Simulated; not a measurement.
BNH₅F: nudged elastic band

- system: BNH₅F
- method: RKS PBE/def2-TZVP

It belongs to a series of runs on one base structure; here: band between the two ends. Figures and captions count atoms from 1; the log counts them from 0 in places.

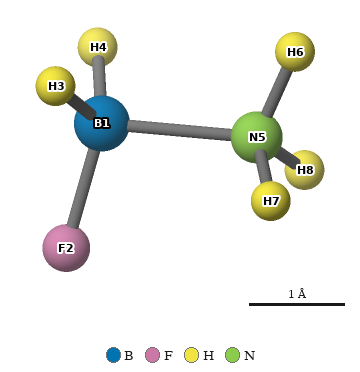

Figure 1. The structure as given in the input (ball-and-stick view, seen at a tilt; atoms are numbered from 1 in the order of the input). Bond lengths as drawn: B–F 1.41 Å, B–H 1.22 Å, B–N 1.67 Å and H–N 1.02 to 1.03 Å.

### Input
```yaml
crystal:
  periodic: [false, false, false]
  atoms:
    - { symbol: B, position_ang: [0.023529, -0.137471, 0.161287] }
    - { symbol: F, position_ang: [0.244276, 0.678698, 1.289721] }
    - { symbol: H, position_ang: [0.940568, -0.131559, -0.647138] }
    - { symbol: H, position_ang: [-1.094004, -0.029568, -0.322909] }
    - { symbol: "N", position_ang: [0.047813, -1.681718, 0.796738] }
    - { symbol: H, position_ang: [-0.104487, -2.384536, 0.067378] }
    - { symbol: H, position_ang: [0.950448, -1.868212, 1.245941] }
    - { symbol: H, position_ang: [-0.684542, -1.785132, 1.506983] }
basis:
  gaussian: { orbitals: def2-TZVP }
hamiltonian:
  xc: pbe
neb:
  order_check: false
  images: 9
  f_tol: 0.05
  max_iterations: 60
  final_atoms:
    - { symbol: B, position_ang: [0.08439027, -0.57339458, -0.53463733] }
    - { symbol: F, position_ang: [-0.34009106, -0.11797461, 2.76400744] }
    - { symbol: H, position_ang: [1.0735011, 0.05211076, -0.79813044] }
    - { symbol: H, position_ang: [-0.98955677, -0.33185815, -1.01144711] }
    - { symbol: "N", position_ang: [0.18159925, -1.61732632, 0.40364264] }
    - { symbol: H, position_ang: [-0.58431559, -2.26055683, 0.58804121] }
    - { symbol: H, position_ang: [1.07361344, -1.95250211, 0.75903366] }
    - { symbol: H, position_ang: [-0.17553965, -0.53799615, 1.92749094] }
  initial_path:
    images:
      - { positions_ang: [[0.023529, -0.137471, 0.161287], [0.244276, 0.678698, 1.289721], [0.940568, -0.131559, -0.647138], [-1.094004, -0.029568, -0.322909], [0.047813, -1.681718, 0.796738], [-0.104487, -2.384536, 0.067378], [0.950448, -1.868212, 1.245941], [-0.684542, -1.785132, 1.506983]] }
      - { positions_ang: [[0.00800905, -0.11331008, 0.12463291], [0.19348253, 0.54856688, 1.3611424], [0.944304, -0.10281202, -0.6467359], [-1.09500582, -0.03912781, -0.37592568], [0.06146549, -1.69523574, 0.75811561], [-0.16001617, -2.41623084, 0.0755748], [0.90273632, -1.88425204, 1.28825894], [-0.53137441, -1.63709635, 1.51293793]] }
      - { positions_ang: [[-0.00751089, -0.08914916, 0.08797882], [0.14268906, 0.41843575, 1.4325638], [0.94804, -0.07406504, -0.64633381], [-1.09600763, -0.04868761, -0.42894237], [0.07511798, -1.70875348, 0.71949321], [-0.21554534, -2.44792569, 0.08377159], [0.85502465, -1.90029208, 1.33057689], [-0.37820682, -1.48906069, 1.51889287]] }
      - { positions_ang: [[-0.02303084, -0.06498824, 0.05132474], [0.09189559, 0.28830463, 1.50398519], [0.95177599, -0.04531806, -0.64593171], [-1.09700945, -0.05824742, -0.48195905], [0.08877047, -1.72227122, 0.68087082], [-0.27107451, -2.47962053, 0.09196839], [0.80731297, -1.91633212, 1.37289483], [-0.22503922, -1.34102504, 1.5248478]] }
      - { positions_ang: [[-0.03855078, -0.04082731, 0.01467065], [0.04110212, 0.1581735, 1.57540659], [0.95551199, -0.01657108, -0.64552962], [-1.09801127, -0.06780723, -0.53497574], [0.10242295, -1.73578897, 0.64224843], [-0.32660368, -2.51131538, 0.10016518], [0.75960129, -1.93237215, 1.41521277], [-0.07187163, -1.19298938, 1.53080273]] }
      - { positions_ang: [[-0.05407073, -0.01666639, -0.02198344], [-0.00969135, 0.02804238, 1.64682799], [0.95924799, 0.0121759, -0.64512752], [-1.09901308, -0.07736703, -0.58799242], [0.11607544, -1.74930671, 0.60362603], [-0.38213284, -2.54301022, 0.10836198], [0.71188962, -1.94841219, 1.45753071], [0.08129596, -1.04495373, 1.53675766]] }
      - { positions_ang: [[-0.02637853, -0.12801203, -0.12451422], [-0.07577129, -0.00116102, 1.87026388], [0.98209861, 0.02016287, -0.6757281], [-1.07712182, -0.12826526, -0.67268336], [0.1291802, -1.72291063, 0.56362935], [-0.42256939, -2.48651954, 0.20429782], [0.78423438, -1.94923018, 1.3178313], [0.02992884, -0.94356221, 1.61490432]] }
      - { positions_ang: [[0.00131367, -0.23935767, -0.227045], [-0.14185123, -0.03036442, 2.09369977], [1.00494924, 0.02814984, -0.70632869], [-1.05523056, -0.17916348, -0.7573743], [0.14228497, -1.69651455, 0.52363268], [-0.46300594, -2.43002887, 0.30023367], [0.85657915, -1.95004816, 1.17813189], [-0.02143829, -0.8421707, 1.69305098]] }
      - { positions_ang: [[0.02900587, -0.35070331, -0.32957578], [-0.20793117, -0.05956781, 2.31713566], [1.02779986, 0.03613682, -0.73692927], [-1.03333929, -0.2300617, -0.84206523], [0.15538973, -1.67011848, 0.483636], [-0.50344249, -2.37353819, 0.39616952], [0.92892391, -1.95086614, 1.03843248], [-0.07280541, -0.74077918, 1.77119763]] }
      - { positions_ang: [[0.05669807, -0.46204894, -0.43210655], [-0.27401112, -0.08877121, 2.54057155], [1.05065048, 0.04412379, -0.76752986], [-1.01144803, -0.28095993, -0.92675617], [0.16849449, -1.6437224, 0.44363932], [-0.54387904, -2.31704751, 0.49210536], [1.00126868, -1.95168413, 0.89873307], [-0.12417253, -0.63938767, 1.84934429]] }
      - { positions_ang: [[0.08439027, -0.57339458, -0.53463733], [-0.34009106, -0.11797461, 2.76400744], [1.0735011, 0.05211076, -0.79813044], [-0.98955677, -0.33185815, -1.01144711], [0.18159925, -1.61732632, 0.40364264], [-0.58431559, -2.26055683, 0.58804121], [1.07361344, -1.95250211, 0.75903366], [-0.17553965, -0.53799615, 1.92749094]] }
```

Launched with:
```bash
dft run input.yaml --threads 4 --pin off --max-ram 5120MiB --backend cpu --events-out ev --progress --plain --runs-dir out
```

### The program's output
```
Engine: dft, aarch64-unknown-linux-gnu
Functional definition: PBE
  parameter kappa = 0.804
  parameter beta = 0.06672455060314922
  exchange = pbe_x(kappa = kappa, mu = beta*pi^2/3)
  correlation = pbe_c(beta = beta)
700 factors; their error is unknown
mean field evaluation 1: about -4954.7920 eV, gradient 6.5e1 eV
mean field evaluation 2: about -4940.1457 eV, gradient 1.1e2 eV
mean field evaluation 4: about -4962.6653 eV, gradient 8.5e0 eV
mean field evaluation 8: about -4962.7631 eV, gradient 3.2e-1 eV
mean field evaluation 16: about -4962.7633 eV, gradient 6.6e-6 eV
mean field -4962.76326061 eV, -182.3781859457 hartree, gradient 6.6e-6 eV, S^2 0.000000; 0 other end points of the search recorded, 0 dependent functions left out
the calculation of the forces begins
reference -4962.76329716 eV, -182.3781872889 hartree; 13, 13 occupied and 110, 110 virtual orbitals, 700 factors
700 factors; their error is unknown
mean field evaluation 32: about -4962.0057 eV, gradient 1.2e-5 eV
mean field -4962.00569733 eV, -182.3503460086 hartree, gradient 1.2e-5 eV, S^2 0.000000; 0 other end points of the search recorded, 0 dependent functions left out
[... from here on the field's lines of each further geometry are left out, up to the last ...]
NEB iter   1: max|band force component| = 5.498e0 eV/Å  barrier→ = 4.4874 eV  barrier← = 3.7298 eV  Δτ_max = 0.1931 Å  (291 SCF iters)
NEB iter   2: max|band force component| = 2.515e0 eV/Å  barrier→ = 2.5718 eV  barrier← = 1.8142 eV  Δτ_max = 0.2000 Å  (313 SCF iters)
NEB iter   3: max|band force component| = 2.656e0 eV/Å  barrier→ = 1.6370 eV  barrier← = 0.8795 eV  Δτ_max = 0.0997 Å  (278 SCF iters)
NEB iter   4: max|band force component| = 1.374e0 eV/Å  barrier→ = 1.4465 eV  barrier← = 0.6889 eV  Δτ_max = 0.1964 Å  (264 SCF iters)
NEB iter   5: max|band force component| = 8.286e-1 eV/Å  barrier→ = 1.2892 eV  barrier← = 0.5317 eV  Δτ_max = 0.1948 Å  (267 SCF iters)
NEB iter   6: max|band force component| = 5.112e-1 eV/Å  barrier→ = 1.2480 eV  barrier← = 0.4904 eV  Δτ_max = 0.1104 Å  (276 SCF iters)
NEB iter   7: max|band force component| = 5.659e-1 eV/Å  barrier→ = 1.2290 eV  barrier← = 0.4715 eV  CI = image 6  Δτ_max = 0.1155 Å  (264 SCF iters)
NEB iter   8: max|band force component| = 4.990e-1 eV/Å  barrier→ = 1.2569 eV  barrier← = 0.4993 eV  CI = image 6  Δτ_max = 0.0607 Å  (265 SCF iters)
NEB iter   9: max|band force component| = 2.644e-1 eV/Å  barrier→ = 1.2502 eV  barrier← = 0.4927 eV  CI = image 6  Δτ_max = 0.0417 Å  (276 SCF iters)
NEB iter  10: max|band force component| = 8.340e-2 eV/Å  barrier→ = 1.2440 eV  barrier← = 0.4864 eV  CI = image 6  Δτ_max = 0.0061 Å  (277 SCF iters)
the calculation of the forces begins
reference -4961.99293824 eV, -182.3498771206 hartree; 13, 13 occupied and 110, 110 virtual orbitals, 700 factors
700 factors; their error is unknown
mean field evaluation 1024: about -4961.5197 eV, gradient 2.3e-3 eV
mean field -4961.51967561 eV, -182.3324850398 hartree, gradient 9.4e-6 eV, S^2 0.000000; 1 other end points of the search recorded, 0 dependent functions left out
the calculation of the forces begins
reference -4961.51971119 eV, -182.3324863475 hartree; 13, 13 occupied and 110, 110 virtual orbitals, 700 factors
NEB iter  11: max|band force component| = 2.571e-2 eV/Å  barrier→ = 1.2436 eV  barrier← = 0.4860 eV  CI = image 6  Δτ_max = 0.0000 Å  (711 SCF iters)
```

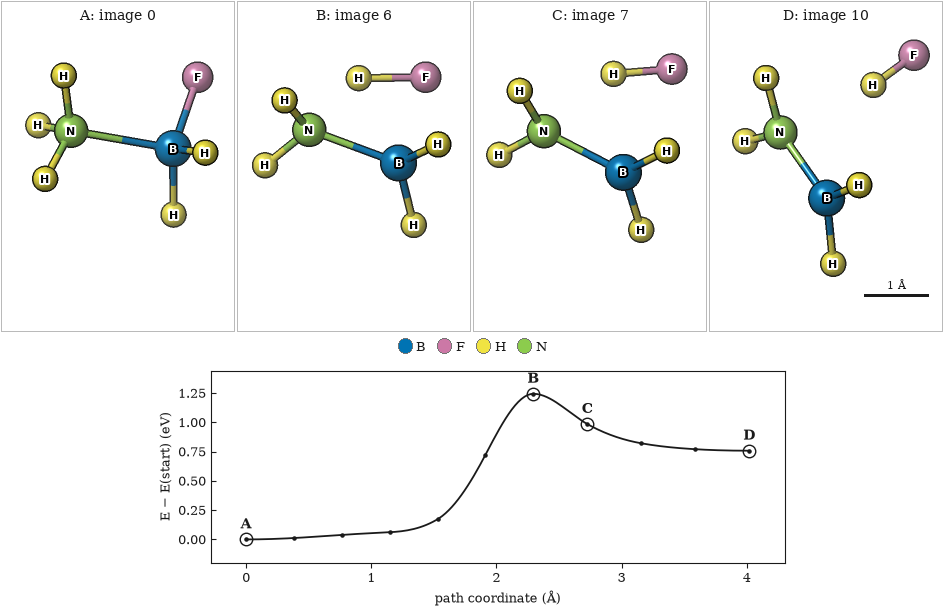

Figure 2. Images of the last band (counted from 0; ball-and-stick, seen at a tilt) above the energy along the path; the line is a cubic interpolation that uses the forces. The highest image is number 6, 1.244 eV above the start and 0.486 eV above the end (the climbing image); the end lies 0.758 eV above the start. The path is 4.02 Å long. The band converged in 11 iterations.

```
Total energy: -4961.51971119 eV, -182.3324863475 hartree
Atom 0 at     0.039710    -0.403548    -0.042543 Å, force    -0.009550     0.002685     0.024373 eV/Å
Atom 1 at    -0.291340     0.278738     1.640981 Å, force    -0.000276    -0.010138    -0.011969 eV/Å
Atom 2 at     1.069099     0.133541    -0.340396 Å, force     0.005575     0.000567    -0.005116 eV/Å
Atom 3 at    -0.986816    -0.177014    -0.618973 Å, force     0.001205     0.003330    -0.007551 eV/Å
Atom 4 at     0.147508    -1.747089     0.638275 Å, force     0.002401     0.017913    -0.021417 eV/Å
Atom 5 at    -0.583723    -2.434669     0.472834 Å, force     0.007998    -0.013702     0.006840 eV/Å
Atom 6 at     1.062346    -2.187255     0.704064 Å, force    -0.006115    -0.013466    -0.000857 eV/Å
Atom 7 at    -0.133183    -0.802202     1.643758 Å, force    -0.001238     0.012810     0.015697 eV/Å
Dipole moment:     0.103668    -0.699054     0.006495 e Å
this run last wrote the band of iteration 11 to [file]
```

### The last band as extended XYZ (Å, eV, eV/Å)
```
8
Properties=species:S:1:pos:R:3:forces:R:3 image=0 energy=-4962.76326
B     0.0235   -0.1375    0.1613    0.0029   0.0129   0.0085
F     0.2443    0.6787    1.2897   -0.0021  -0.0066  -0.0097
H     0.9406   -0.1316   -0.6471    0.0038  -0.0012  -0.0021
H    -1.0940   -0.0296   -0.3229   -0.0015  -0.0032   0.0015
N     0.0478   -1.6817    0.7967   -0.0062  -0.0100   0.0096
H    -0.1045   -2.3845    0.0674    0.0018   0.0078   0.0046
H     0.9504   -1.8682    1.2459   -0.0071   0.0014  -0.0047
H    -0.6845   -1.7851    1.5070    0.0084  -0.0013  -0.0076
8
Properties=species:S:1:pos:R:3:forces:R:3 image=1 energy=-4962.75134
B     0.0262   -0.1363    0.1573   -0.0005   0.0001   0.0005
F     0.0996    0.6817    1.3033    0.0218   0.0013  -0.0006
H     1.0125   -0.0772   -0.5615   -0.0100  -0.0084  -0.0148
H    -1.0467   -0.0810   -0.4267   -0.0095   0.0049   0.0161
N     0.0593   -1.6852    0.7954   -0.0008   0.0005   0.0012
H    -0.2712   -2.3761    0.1161    0.0236  -0.0019  -0.0120
H     1.0008   -1.9503    1.0993   -0.0026   0.0125   0.0228
H    -0.5569   -1.7149    1.6148   -0.0221  -0.0089  -0.0131
8
Properties=species:S:1:pos:R:3:forces:R:3 image=2 energy=-4962.72466
B     0.0213   -0.1345    0.1497   -0.0008   0.0002   0.0003
F    -0.0506    0.6750    1.3032    0.0273   0.0049   0.0011
H     1.0645   -0.0169   -0.4734   -0.0101  -0.0102  -0.0200
H    -0.9964   -0.1243   -0.5266   -0.0140   0.0046   0.0190
N     0.0722   -1.6920    0.7941   -0.0001   0.0008   0.0018
H    -0.4183   -2.3676    0.2025    0.0263  -0.0035  -0.0205
H     1.0291   -2.0227    0.9435    0.0024   0.0143   0.0286
H    -0.3981   -1.6566    1.7051   -0.0311  -0.0111  -0.0104
8
Properties=species:S:1:pos:R:3:forces:R:3 image=3 energy=-4962.70167
B     0.0118   -0.1369    0.1388   -0.0016   0.0094   0.0051
F    -0.2038    0.6529    1.2907    0.0141   0.0234  -0.0130
H     1.0993    0.0432   -0.3844   -0.0035  -0.0105  -0.0105
H    -0.9415   -0.1657   -0.6232   -0.0060  -0.0014   0.0075
N     0.0861   -1.6970    0.7929   -0.0025   0.0008   0.0052
H    -0.5415   -2.3555    0.3252    0.0121   0.0040  -0.0177
H     1.0314   -2.0879    0.7911    0.0028   0.0129   0.0087
H    -0.2182   -1.5926    1.7669   -0.0155  -0.0385   0.0147
8
Properties=species:S:1:pos:R:3:forces:R:3 image=4 energy=-4962.59046
B     0.0048   -0.1760    0.1103   -0.0400   0.1868   0.1003
F    -0.2928    0.5070    1.3445    0.0044   0.2803  -0.2530
H     1.0990    0.1095   -0.3369   -0.0046  -0.0234  -0.0326
H    -0.9296   -0.1739   -0.6681    0.0206  -0.0174  -0.0312
N     0.1117   -1.7109    0.7534   -0.0387   0.0298   0.0521
H    -0.6016   -2.3819    0.4602    0.0050   0.0403  -0.0191
H     1.0314   -2.1566    0.7368    0.0000   0.0438  -0.0123
H    -0.0992   -1.3568    1.6978    0.0533  -0.5400   0.1957
8
Properties=species:S:1:pos:R:3:forces:R:3 image=5 energy=-4962.03999
B     0.0176   -0.2747    0.0584   -0.2059   0.7544   0.5781
F    -0.2873    0.3598    1.4714    0.0766   0.4323  -0.9166
H     1.0865    0.1211   -0.3367   -0.0106  -0.0221  -0.0543
H    -0.9585   -0.1753   -0.6446    0.0424  -0.0128  -0.0423
N     0.1247   -1.7226    0.7223   -0.0957   0.1407   0.4501
H    -0.5958   -2.4078    0.4864   -0.0136   0.1229   0.1115
H     1.0421   -2.1721    0.7413   -0.0503   0.1193   0.1020
H    -0.1055   -1.0678    1.5995    0.2571  -1.5346  -0.2285
8
Properties=species:S:1:pos:R:3:forces:R:3 image=6 energy=-4961.51968
B     0.0397   -0.4035   -0.0425   -0.0095   0.0027   0.0244
F    -0.2913    0.2787    1.6410   -0.0003  -0.0101  -0.0120
H     1.0691    0.1335   -0.3404    0.0056   0.0006  -0.0051
H    -0.9868   -0.1770   -0.6190    0.0012   0.0033  -0.0076
N     0.1475   -1.7471    0.6383    0.0024   0.0179  -0.0214
H    -0.5837   -2.4347    0.4728    0.0080  -0.0137   0.0068
H     1.0623   -2.1873    0.7041   -0.0061  -0.0135  -0.0009
H    -0.1332   -0.8022    1.6438   -0.0012   0.0128   0.0157
8
Properties=species:S:1:pos:R:3:forces:R:3 image=7 energy=-4961.77813
B     0.0637   -0.5144   -0.1991    0.0504  -0.1685  -0.2394
F    -0.3169    0.2911    1.9355   -0.0553   0.0342   0.4031
H     1.0558    0.1331   -0.3722    0.0164  -0.0287  -0.0355
H    -1.0100   -0.1910   -0.6191    0.0055  -0.0268  -0.0405
N     0.1788   -1.7739    0.4711    0.0315  -0.0327  -0.2353
H    -0.5803   -2.4491    0.4719   -0.0042  -0.0223   0.0087
H     1.0820   -2.1919    0.6756    0.0106  -0.0162   0.0046
H    -0.1497   -0.6435    1.7344   -0.0549   0.2610   0.1343
8
Properties=species:S:1:pos:R:3:forces:R:3 image=8 energy=-4961.94239
B     0.0705   -0.5550   -0.3257    0.0119  -0.0217  -0.0649
F    -0.3393    0.2414    2.2920   -0.0157  -0.0117   0.1600
H     1.0518    0.1147   -0.4832    0.0093  -0.0194  -0.0503
H    -1.0176   -0.2283   -0.7070    0.0078  -0.0182  -0.0510
N     0.1936   -1.7668    0.3865    0.0001   0.0039  -0.0343
H    -0.5708   -2.4317    0.4745   -0.0006   0.0094   0.0068
H     1.0929   -2.1576    0.6559   -0.0019   0.0108   0.0037
H    -0.1575   -0.5562    1.8050   -0.0109   0.0468   0.0301
8
Properties=species:S:1:pos:R:3:forces:R:3 image=9 energy=-4961.99290
B     0.0747   -0.5626   -0.4342    0.0014  -0.0006  -0.0138
F    -0.3416    0.0749    2.5696   -0.0011  -0.0206   0.0418
H     1.0570    0.0941   -0.6382    0.0038  -0.0068  -0.0244
H    -1.0098   -0.2722   -0.8553    0.0036  -0.0066  -0.0240
N     0.1912   -1.7038    0.3816   -0.0008   0.0101  -0.0009
H    -0.5720   -2.3625    0.5169   -0.0023   0.0112   0.0082
H     1.0890   -2.0683    0.6912   -0.0030   0.0101   0.0070
H    -0.1648   -0.5390    1.8663   -0.0015   0.0031   0.0062
8
Properties=species:S:1:pos:R:3:forces:R:3 image=10 energy=-4962.00570
B     0.0844   -0.5734   -0.5346   -0.0002   0.0020  -0.0070
F    -0.3401   -0.1180    2.7640    0.0010  -0.0020  -0.0033
H     1.0735    0.0521   -0.7981   -0.0010   0.0005   0.0011
H    -0.9896   -0.3319   -1.0114    0.0006   0.0014   0.0017
N     0.1816   -1.6173    0.4036   -0.0017   0.0088  -0.0021
H    -0.5843   -2.2606    0.5880   -0.0105  -0.0087   0.0021
H     1.0736   -1.9525    0.7590    0.0130  -0.0044   0.0053
H    -0.1755   -0.5380    1.9275   -0.0012   0.0023   0.0022
```

### Summary

| quantity | value |
| --- | --- |
| outcome | converged |
| highest image above the start | 1.244 eV |
| highest image above the end | 0.486 eV |
| hardware | 4 threads of Arm Neoverse V2, 24 GiB of memory available, shared host |
| wall time | 61 s (CPU time 3.7 min) |
| peak memory | 0.18 GiB |

### Notes

Whether the highest image is a saddle point, and of what order, was not checked.
